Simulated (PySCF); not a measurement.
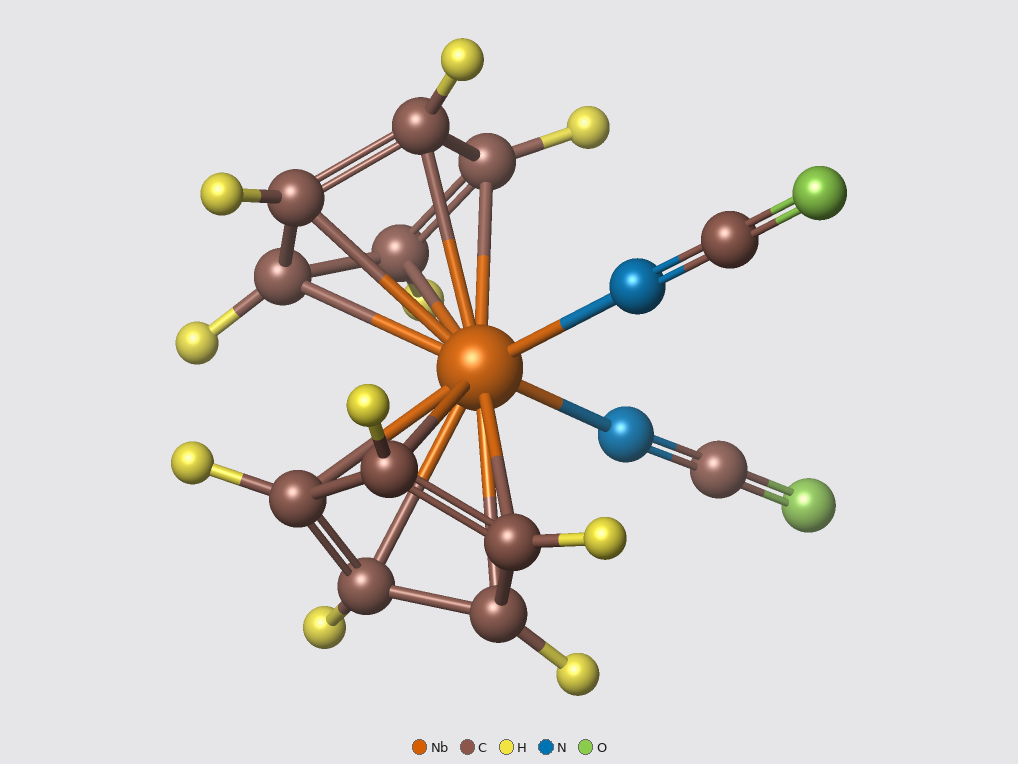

Charge 0, doublet. Computed geometry: PBE0-D3(BJ)/def2-SVP optimisation. No frequency run is at hand to confirm it as a minimum. Other spin states may lie lower. Properties computed with PBE0-D3(BJ)/def2-SVP, gas phase, core potentials on Nb (PySCF 2.14.0).

Give the ⟨S²⟩ of the determinant at this level.

0.756.

Give the rotational constants at this level.

0.473, 0.423, 0.399 GHz.

Run time: the PBE0-D3(BJ)/def2-SVP geometry optimisation behind this (27 atoms in its input) took 48 min on one thread of Arm Neoverse V2, with a peak memory of 2.3 GiB. The host was shared with other jobs, which can slow a run.
